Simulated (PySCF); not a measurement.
C3H4F3NO: excited-state calculation

- system: C3H4F3NO (n-methyltrifluoroacetamide)
- method: TDDFT PBE0/6-31++G**, vertical, gas phase, core orbitals frozen in the response (PySCF 2.14.0)

The geometry comes from this level: GFN2-xTB. It belongs to a series of runs on one base structure; here: PBE0/6-31++G**; 1 states; grid level 3.

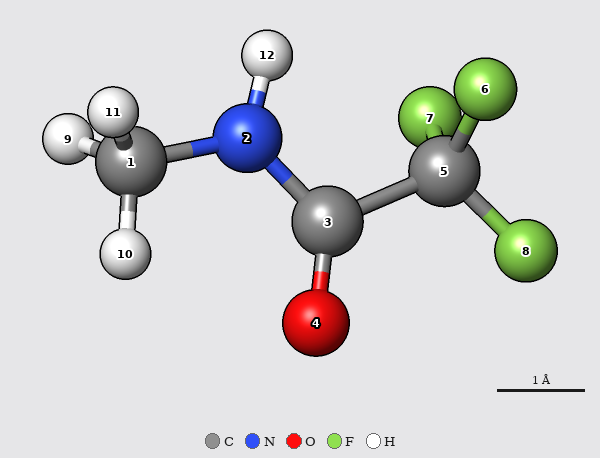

Fig. 1: The structure (ball-and-stick view, seen at a tilt; atoms are numbered from 1 in the order of the input). Bond lengths as drawn: C–C 1.56 Å, C–F 1.32 to 1.35 Å, C–H 1.09 Å, C–N 1.34 to 1.44 Å, C–O 1.20 Å and H–N 1.01 Å.

## Summary

| quantity | value |
| --- | --- |
| outcome | converged |
| total energy | −545.714844 hartree |
| HOMO | −8.21 eV |
| LUMO | −0.40 eV |
| dipole moment | 4.22 D |
| mean polarisability | 48.76 a.u. |
| lowest excitation | 5.73 eV |
| hardware | 1 CPU thread, shared host |
| wall time | 21 s |
| peak memory | 0.71 GiB |

Settings chosen away from the usual ones: PBE0/6-31++G**; 1 states; grid level 3.

## Input
```
{"job": {"kind": "uv", "xc": "PBE0", "basis": "6-31++G**", "nstates": 1, "ntriplets": 0, "tda": false, "grid": 3}, "charge": 0, "multiplicity": 1}
C     -1.915902     0.025324     0.015255
N     -0.507424     0.285122     0.203243
C      0.439133    -0.481479    -0.351783
O      0.274290    -1.446882    -1.050795
C      1.861133     0.032229     0.022455
F      2.039484     0.022303     1.357788
F      2.028390     1.312604    -0.363029
F      2.833157    -0.683814    -0.521492
H     -2.396524     0.875931    -0.468748
H     -2.008884    -0.854621    -0.618468
H     -2.397103    -0.163620     0.975289
H     -0.248552     1.076216     0.774256
```

The first line tells a small driver script what to run in PySCF; the rest is the geometry in Å.

Command:
```bash
OMP_NUM_THREADS=1 python <driver script> task.json out
```

## The program's output
```
coarse grid: 11144 points
cycle   1  E = -545.4941758531  dE =  1.487e+00  |g| = 1.124e+00  |ddm| = 3.675e+00
cycle   2  E = -544.6537128602  dE =  8.405e-01  |g| = 2.385e+00  |ddm| = 4.294e+00
cycle   3  E = -545.7201025761  dE = -1.066e+00  |g| = 3.102e-01  |ddm| = 3.450e+00
cycle   4  E = -545.7354859382  dE = -1.538e-02  |g| = 1.361e-01  |ddm| = 3.977e-01
cycle   5  E = -545.7388882046  dE = -3.402e-03  |g| = 2.186e-02  |ddm| = 1.505e-01
cycle   6  E = -545.7389817554  dE = -9.355e-05  |g| = 7.973e-03  |ddm| = 3.052e-02
cycle   7  E = -545.7389946403  dE = -1.288e-05  |g| = 1.774e-03  |ddm| = 8.319e-03
cycle   8  E = -545.7389952261  dE = -5.858e-07  |g| = 5.891e-04  |ddm| = 2.578e-03
final grid: 152360 points
cycle   9  E = -545.7148165839  dE = -2.186e-05  |g| = 1.170e-02  |ddm| = 6.130e-02
cycle  10  E = -545.7147511459  dE =  6.544e-05  |g| = 2.182e-02  |ddm| = 3.173e-02
cycle  11  E = -545.7148424761  dE = -9.133e-05  |g| = 2.783e-03  |ddm| = 2.368e-02
cycle  12  E = -545.7148440055  dE = -1.529e-06  |g| = 2.832e-04  |ddm| = 2.796e-03
cycle  13  E = -545.7148440171  dE = -1.156e-08  |g| = 1.277e-04  |ddm| = 3.465e-04
cycle  14  E = -545.7148440201  dE = -2.981e-09  |g| = 2.530e-05  |ddm| = 1.178e-04
cycle  15  E = -545.7148440202  dE = -1.282e-10  |g| = 9.795e-06  |ddm| = 4.050e-05
```

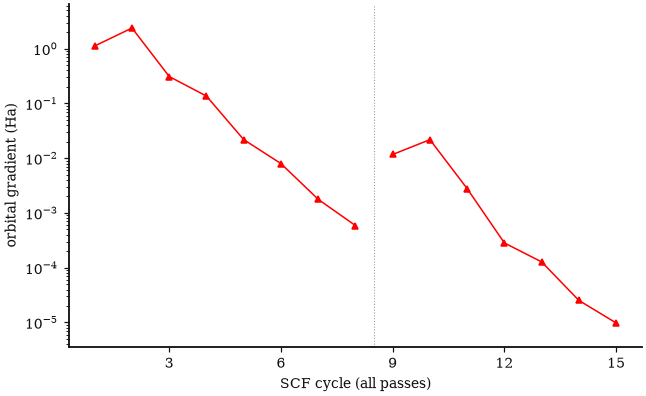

Fig. 2: Convergence of the self-consistent field: orbital gradient against the SCF cycle. The dotted line marks the change from a coarse to the final integration grid. The first 8 cycles use a coarse grid, the final grid takes over at cycle 9, and the field converges after 15 cycles in all.

```
converged SCF energy = -545.7148440202

Static polarisability (au): isotropic 48.765, principal 38.531 49.395 58.369

Singlet excitations
state   eV       nm        f      main configurations
  1   5.7267    216.5   0.00102   H-1->L 0.98
```

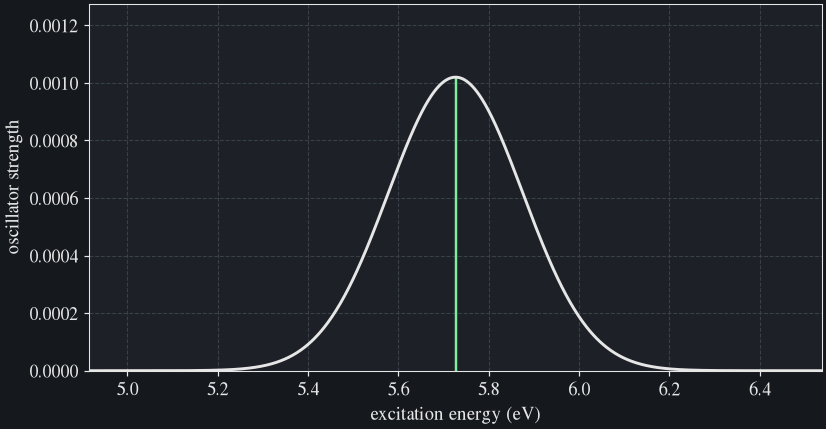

Fig. 3: Computed excitations as sticks (degenerate states added up, dark ones marked on the axis), with a Gaussian envelope of 0.35 eV full width at half maximum, scaled to the tallest. Of the 1 states the lowest lies at 5.73 eV (f = 0.001); the strongest line is at 5.73 eV, or 217 nm (f = 0.001).

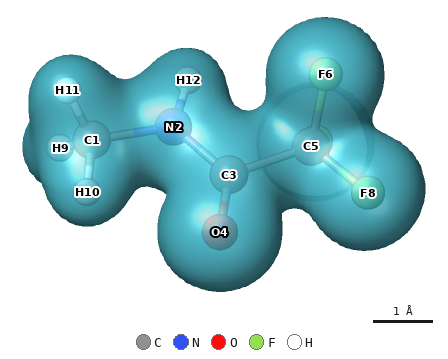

Fig. 4: Isosurface of the total electron density at 0.2 e/Å³ (cyan), seen at a tilt. At this value the surface is in one piece. On the grid the lowest density along these lines, outside the cores, is 2.9 e/Å³ (C–O, 1.20 Å), 1.9 e/Å³ (C–F, 1.32 Å), 2.3 e/Å³ (C–N, 1.34 Å) and 1.7 e/Å³ (C–C, 1.56 Å).

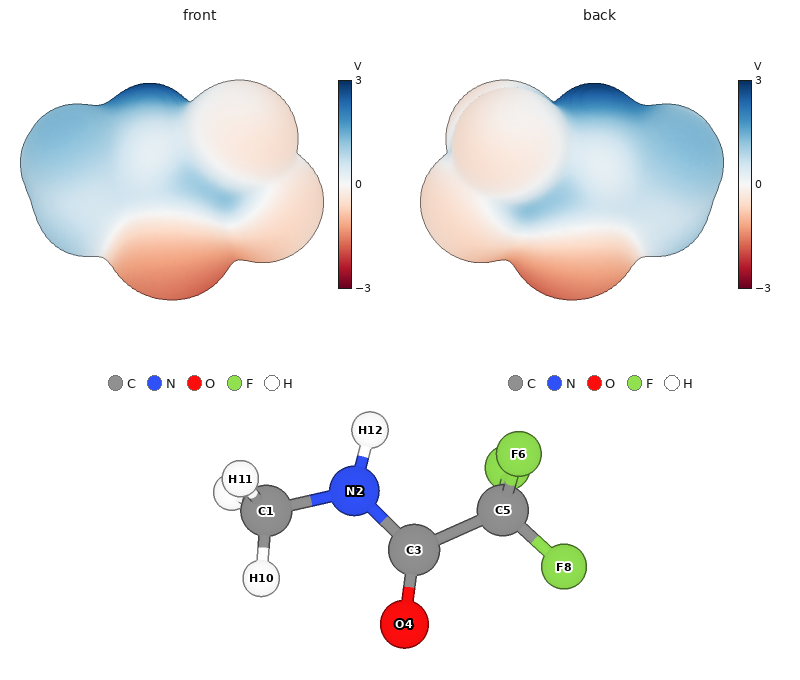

Fig. 5: The electrostatic potential painted on the density surface at 0.002 e/bohr³, seen at a tilt and from behind; the colour scale runs from red (negative) to blue (positive). The bare structure is drawn below in the same view. A positive charge is drawn to the negative regions and a negative charge to the positive ones.

Hardware: one thread of Arm Neoverse V1. The machine was shared with other jobs.
